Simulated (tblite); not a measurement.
**Geometry relaxation, with input and output: C$_{3}$H$_{12}$N$_{2}$Si$_{2}$ (part 1 of 2)**

The run: geometry relaxation of C$_{3}$H$_{12}$N$_{2}$Si$_{2}$. Method and program: GFN2-xTB geometry optimisation, gas phase (tblite 0.8.0).

It belongs to a series of runs on one base structure; here: constitutional isomer.

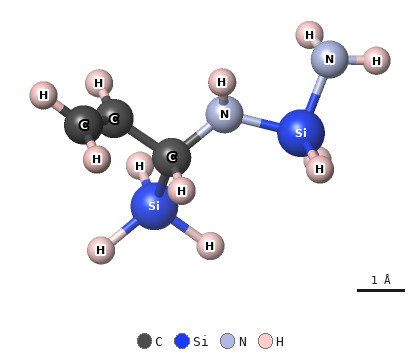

Figure 1. The starting structure (ball-and-stick view, seen at a tilt). Bond lengths as drawn: C–C 1.33 to 1.53 Å, C–H 1.08 to 1.10 Å, C–N 1.47 Å, C–Si 1.92 Å, H–N 1.02 to 1.03 Å, H–Si 1.47 to 1.50 Å and N–Si 1.68 to 1.69 Å.

**Results in brief**

| quantity | value |
| --- | --- |
| outcome | converged |
| total energy | −594.3452 eV |
| hardware | 1 CPU thread, shared host |
| wall time | 1.3 s |
| peak memory | 0.18 GiB |

**Input**
```
{"job": {"kind": "relax", "xc": "GFN2-xTB", "basis": "xTB"}, "charge": 0, "multiplicity": 1}
C     -1.742700     2.336400    -0.778600
C     -1.212700     1.140600    -1.019900
C     -0.725800     0.182800     0.075800
Si    -1.734000    -1.452100     0.033600
N      0.713800    -0.018200    -0.112400
Si     1.796300    -0.673400     0.995000
N      3.212700    -0.299600     0.155200
H     -2.053000     2.980700    -1.597600
H     -1.891200     2.715500     0.230100
H     -1.079600     0.814700    -2.039400
H     -0.915800     0.644100     1.052500
H     -1.281100    -2.353400     1.147600
H     -3.186800    -1.187500     0.261800
H     -1.555900    -2.172400    -1.257100
H      1.120800     0.899000    -0.340300
H      1.751800     0.072300     2.277400
H      1.659200    -2.130500     1.077500
H      3.121500    -0.710500    -0.770400
H      3.992700    -0.779300     0.601700
```

The first line tells a small driver script what to run in tblite; the rest is the geometry in Å.

Launched with:
```bash
OMP_NUM_THREADS=1 python <driver script> task.json out
```

**Log**
```
step      E/eV     max force
  0    -593.89839    2.065
  1    -594.01739    0.818
  2    -594.05553    0.517
  3    -594.11449    0.513
  4    -594.14195    0.473
  5    -594.18639    0.374
  6    -594.21923    0.370
  7    -594.23926    0.302
  8    -594.25285    0.231
  9    -594.26194    0.187
 10    -594.26996    0.193
 11    -594.27644    0.167
 12    -594.28104    0.156
 13    -594.28474    0.161
 14    -594.28853    0.162
 15    -594.29240    0.167
 16    -594.29541    0.120
 17    -594.29723    0.091
 18    -594.29865    0.088
 19    -594.30035    0.113
 20    -594.30195    0.090
 21    -594.30302    0.073
 22    -594.30371    0.071
 23    -594.30437    0.076
 24    -594.30512    0.069
 25    -594.30584    0.067
 26    -594.30650    0.065
 27    -594.30734    0.086
 28    -594.30864    0.099
 29    -594.31039    0.103
 30    -594.31209    0.105
 31    -594.31344    0.081
 32    -594.31458    0.079
 33    -594.31569    0.073
 34    -594.31671    0.065
 35    -594.31742    0.058
 36    -594.31796    0.058
 37    -594.31857    0.062
 38    -594.31931    0.066
 39    -594.32006    0.061
 40    -594.32077    0.067
 41    -594.32151    0.071
 42    -594.32236    0.069
 43    -594.32316    0.054
 44    -594.32369    0.061
 45    -594.32407    0.064
 46    -594.32454    0.061
 47    -594.32529    0.071
 48    -594.32624    0.075
 49    -594.32717    0.066
 50    -594.32802    0.067
 51    -594.32891    0.078
 52    -594.32988    0.089
 53    -594.33068    0.067
 54    -594.33113    0.049
 55    -594.33140    0.052
 56    -594.33167    0.047
 57    -594.33193    0.040
 58    -594.33211    0.024
 59    -594.33223    0.032
 60    -594.33237    0.033
 61    -594.33258    0.050
 62    -594.33286    0.054
 63    -594.33312    0.046
 64    -594.33327    0.051
 65    -594.33346    0.033
 66    -594.33372    0.056
 67    -594.33411    0.075
 68    -594.33438    0.052
 69    -594.33454    0.030
 70    -594.33463    0.028
 71    -594.33473    0.040
 72    -594.33486    0.047
 73    -594.33502    0.040
 74    -594.33515    0.026
 75    -594.33528    0.024
 76    -594.33543    0.039
 77    -594.33564    0.047
 78    -594.33587    0.038
 79    -594.33604    0.026
 80    -594.33615    0.025
 81    -594.33626    0.036
 82    -594.33640    0.037
 83    -594.33659    0.041
 84    -594.33670    0.030
 85    -594.33679    0.030
 86    -594.33688    0.035
 87    -594.33706    0.051
 88    -594.33734    0.066
 89    -594.33766    0.070
 90    -594.33788    0.049
 91    -594.33799    0.022
 92    -594.33806    0.019
 93    -594.33813    0.029
 94    -594.33819    0.030
 95    -594.33825    0.030
 96    -594.33831    0.020
 97    -594.33840    0.024
 98    -594.33854    0.043
 99    -594.33868    0.040
100    -594.33878    0.037
101    -594.33885    0.021
102    -594.33893    0.022
103    -594.33903    0.040
104    -594.33919    0.060
105    -594.33938    0.064
106    -594.33957    0.050
107    -594.33977    0.029
108    -594.33994    0.027
109    -594.34004    0.018
110    -594.34008    0.012
111    -594.34011    0.011
112    -594.34014    0.011
113    -594.34019    0.014
114    -594.34024    0.015
115    -594.34028    0.012
116    -594.34031    0.013
117    -594.34035    0.014
118    -594.34041    0.015
119    -594.34051    0.020
120    -594.34063    0.019
121    -594.34072    0.021
122    -594.34080    0.020
123    -594.34088    0.019
124    -594.34096    0.020
125    -594.34104    0.018
126    -594.34111    0.028
127    -594.34117    0.019
128    -594.34123    0.020
129    -594.34131    0.037
130    -594.34143    0.046
131    -594.34155    0.041
132    -594.34165    0.025
133    -594.34171    0.016
134    -594.34177    0.025
135    -594.34184    0.041
136    -594.34195    0.049
137    -594.34208    0.031
138    -594.34218    0.022
139    -594.34227    0.027
140    -594.34237    0.040
141    -594.34249    0.046
142    -594.34263    0.045
143    -594.34277    0.034
144    -594.34293    0.049
145    -594.34312    0.073
146    -594.34344    0.078
147    -594.34381    0.064
148    -594.34413    0.050
149    -594.34441    0.044
150    -594.34456    0.029
151    -594.34468    0.032
152    -594.34480    0.027
153    -594.34493    0.038
154    -594.34499    0.025
155    -594.34504    0.015
156    -594.34507    0.013
157    -594.34510    0.019
158    -594.34513    0.018
159    -594.34516    0.013
160    -594.34518    0.008
```

**Trajectory as extended XYZ (Å, eV, eV/Å), 12 of the 161 frames kept, from step=0 to step=160**
```
19
Properties=species:S:1:pos:R:3:forces:R:3 step=0 energy=-593.89839
C    -1.7427    2.3364   -0.7786    0.1160  -0.2990  -0.1120
C    -1.2127    1.1406   -1.0199   -0.0620  -0.0050   0.9920
C    -0.7258    0.1828    0.0758   -0.1960   0.3160  -0.8240
Si   -1.7340   -1.4521    0.0336   -0.0340  -0.5910   0.1520
N     0.7138   -0.0182   -0.1124   -1.2310   1.2190  -0.8760
Si    1.7963   -0.6734    0.9950   -0.8140  -0.6830   1.7710
N     3.2127   -0.2996    0.1552    1.7160  -0.5130  -0.4740
H    -2.0530    2.9807   -1.5976    0.0560  -0.1360   0.3100
H    -1.8912    2.7155    0.2301    0.0420  -0.1320  -0.3280
H    -1.0796    0.8147   -2.0394    0.1080  -0.1410   0.0230
H    -0.9158    0.6441    1.0525   -0.0380   0.1690   0.0620
H    -1.2811   -2.3534    1.1476   -0.1340   0.3980  -0.4360
H    -3.1868   -1.1875    0.2618    0.4960   0.0620  -0.1220
H    -1.5559   -2.1724   -1.2571   -0.0380   0.2850   0.3500
H     1.1208    0.8990   -0.3403   -0.3000  -0.3780  -0.3100
H     1.7518    0.0723    2.2774    0.2010  -0.3730  -0.0850
H     1.6592   -2.1305    1.0775   -0.3160  -0.0010   0.2550
H     3.1215   -0.7105   -0.7704    0.3470   0.3440  -0.0360
H     3.9927   -0.7793    0.6017    0.0820   0.4610  -0.3110
19
Properties=species:S:1:pos:R:3:forces:R:3 step=15 energy=-594.29240
C    -1.7646    2.3157   -0.7778   -0.0800   0.0340   0.0380
C    -1.2483    1.1176   -0.9834   -0.0570   0.0240  -0.0340
C    -0.7655    0.2027    0.0948    0.0350   0.1480  -0.0600
Si   -1.7173   -1.4540    0.0424   -0.0010  -0.0760   0.0210
N     0.6643    0.0297   -0.0994    0.1010  -0.0830  -0.1040
Si    1.7720   -0.7023    0.9844   -0.0050   0.0080   0.1570
N     3.2684   -0.3899    0.1755   -0.0580  -0.0150   0.0420
H    -2.0643    2.9688   -1.5821   -0.0020  -0.0710   0.0150
H    -1.9239    2.6904    0.2208    0.0010   0.0210   0.0050
H    -1.0877    0.7630   -1.9934    0.0300  -0.0310   0.0070
H    -0.9647    0.6804    1.0664    0.0010   0.0370   0.0710
H    -1.2552   -2.3177    1.1274   -0.0390  -0.0010   0.0020
H    -3.1337   -1.1314    0.2259   -0.0360   0.0020   0.0040
H    -1.5216   -2.1132   -1.2477    0.0200   0.0100  -0.0250
H     1.0595    0.8437   -0.5512   -0.0210   0.0280  -0.0470
H     1.8782   -0.0700    2.3129    0.0780  -0.0230  -0.0700
H     1.3810   -2.1072    1.1766    0.0120   0.0130  -0.0760
H     3.3033   -0.5935   -0.8112    0.0070  -0.0060   0.0170
H     4.1102   -0.7236    0.6117    0.0150  -0.0180   0.0390
19
Properties=species:S:1:pos:R:3:forces:R:3 step=29 energy=-594.31039
C    -1.8168    2.3103   -0.7703   -0.0410  -0.0840  -0.0110
C    -1.2596    1.1293   -0.9739    0.0330   0.0180   0.0730
C    -0.7412    0.2302    0.1005    0.0340  -0.0810   0.0260
Si   -1.7135   -1.4307    0.0495    0.0290   0.0790   0.0080
N     0.6848    0.0193   -0.1309   -0.0620   0.0280  -0.0250
Si    1.7784   -0.7049    0.9790   -0.0350   0.0210  -0.0950
N     3.2964   -0.4028    0.2115    0.0300  -0.0520  -0.0160
H    -2.1622    2.9254   -1.5820   -0.0160   0.0380  -0.0510
H    -1.9712    2.7022    0.2207   -0.0050  -0.0090   0.0510
H    -1.0986    0.7686   -1.9831   -0.0080   0.0020   0.0400
H    -0.8986    0.7094    1.0825   -0.0300  -0.0050  -0.0870
H    -1.3084   -2.3138    1.1405    0.0230   0.0140   0.0090
H    -3.1361   -1.1174    0.2069   -0.0170   0.0360  -0.0140
H    -1.4844   -2.0697   -1.2461    0.0100  -0.0050   0.0030
H     1.0677    0.8138   -0.6274    0.0680  -0.0340   0.0250
H     1.9280   -0.0864    2.3004   -0.0300   0.0150   0.0600
H     1.3540   -2.1059    1.1179    0.0190   0.0060   0.0070
H     3.3515   -0.6110   -0.7733    0.0350   0.0000   0.0060
H     4.1200   -0.7567    0.6703   -0.0380   0.0130  -0.0100
19
Properties=species:S:1:pos:R:3:forces:R:3 step=44 energy=-594.32369
C    -1.9137    2.2746   -0.7493   -0.0110   0.0180   0.0070
C    -1.2600    1.1463   -0.9627   -0.0240   0.0100  -0.0300
C    -0.6980    0.2589    0.0934   -0.0170   0.0160  -0.0210
Si   -1.7028   -1.3750    0.0557   -0.0120  -0.0160   0.0060
N     0.7109    0.0115   -0.1778    0.0100   0.0020  -0.0080
Si    1.7832   -0.7252    0.9425    0.0280   0.0070  -0.0010
N     3.3330   -0.4473    0.2322    0.0220   0.0010  -0.0050
H    -2.3055    2.8697   -1.5573   -0.0060  -0.0090   0.0070
H    -2.0880    2.6494    0.2461   -0.0030  -0.0120   0.0160
H    -1.0979    0.7973   -1.9743    0.0530   0.0200  -0.0230
H    -0.8245    0.7466    1.0724   -0.0070  -0.0040   0.0020
H    -1.3265   -2.2343    1.1755   -0.0190   0.0000   0.0130
H    -3.1193   -1.0086    0.1563    0.0090  -0.0240   0.0100
H    -1.4404   -2.0422   -1.2201   -0.0170  -0.0080   0.0220
H     1.1135    0.7887   -0.6841    0.0330   0.0030  -0.0020
H     1.8797   -0.0984    2.2694   -0.0070  -0.0220   0.0030
H     1.3728   -2.1315    1.0755   -0.0210   0.0190  -0.0010
H     3.4504   -0.6691   -0.7435   -0.0310  -0.0040  -0.0100
H     4.1234   -0.8021    0.7427    0.0210   0.0030   0.0160
19
Properties=species:S:1:pos:R:3:forces:R:3 step=58 energy=-594.33211
C    -1.9802    2.2395   -0.7341    0.0010  -0.0170  -0.0080
C    -1.2353    1.1772   -0.9880    0.0060  -0.0080   0.0110
C    -0.6617    0.2786    0.0523   -0.0020   0.0080   0.0170
Si   -1.6939   -1.3432    0.0676    0.0080   0.0120   0.0030
N     0.7450    0.0162   -0.2156   -0.0190   0.0070   0.0000
Si    1.7864   -0.7384    0.9237   -0.0150   0.0080  -0.0170
N     3.3515   -0.4755    0.2426    0.0020   0.0010   0.0050
H    -2.4015    2.8473   -1.5166    0.0150   0.0070  -0.0050
H    -2.2068    2.5364    0.2775   -0.0180  -0.0060  -0.0130
H    -1.0070    0.8966   -2.0085    0.0080   0.0090   0.0040
H    -0.7794    0.7649    1.0334   -0.0140   0.0040   0.0160
H    -1.3480   -2.1504    1.2356   -0.0010  -0.0060   0.0070
H    -3.1041   -0.9545    0.1509   -0.0140   0.0040   0.0000
H    -1.4481   -2.0838   -1.1682    0.0060  -0.0020  -0.0060
H     1.1651    0.7933   -0.7087    0.0020  -0.0070   0.0070
H     1.8559   -0.1292    2.2611    0.0130  -0.0110  -0.0170
H     1.3355   -2.1343    1.0366    0.0160   0.0080  -0.0030
H     3.4825   -0.7198   -0.7261   -0.0010  -0.0020   0.0060
H     4.1345   -0.8118    0.7770    0.0060  -0.0090  -0.0060
19
Properties=species:S:1:pos:R:3:forces:R:3 step=73 energy=-594.33502
C    -2.0101    2.2253   -0.7459    0.0210  -0.0190  -0.0090
C    -1.2223    1.1900   -0.9833   -0.0190   0.0300   0.0180
C    -0.6639    0.2899    0.0633    0.0010  -0.0170   0.0110
Si   -1.6976   -1.3313    0.0829   -0.0050  -0.0040  -0.0070
N     0.7416    0.0260   -0.2043    0.0070   0.0030  -0.0060
Si    1.7930   -0.7438    0.9131    0.0150  -0.0120  -0.0100
N     3.3606   -0.4864    0.2336    0.0050  -0.0030  -0.0020
H    -2.3979    2.8458   -1.5354   -0.0120  -0.0110  -0.0130
H    -2.3025    2.4903    0.2574   -0.0010  -0.0020  -0.0060
H    -0.9335    0.9408   -1.9971   -0.0040   0.0030   0.0140
H    -0.7856    0.7749    1.0451    0.0000   0.0110  -0.0040
H    -1.3637   -2.1303    1.2620   -0.0020   0.0130  -0.0130
H    -3.1095   -0.9414    0.1480    0.0080   0.0000   0.0010
H    -1.4381   -2.0818   -1.1448    0.0010   0.0010   0.0040
H     1.1602    0.7990   -0.7039    0.0190   0.0080   0.0060
H     1.8797   -0.1510    2.2548    0.0010   0.0010   0.0170
H     1.3457   -2.1408    1.0093   -0.0100  -0.0140   0.0070
H     3.4959   -0.7340   -0.7340   -0.0150   0.0040   0.0070
H     4.1380   -0.8320    0.7716   -0.0100   0.0070  -0.0160
```

Hardware: one thread of Arm Neoverse V1. The machine was shared with other jobs.
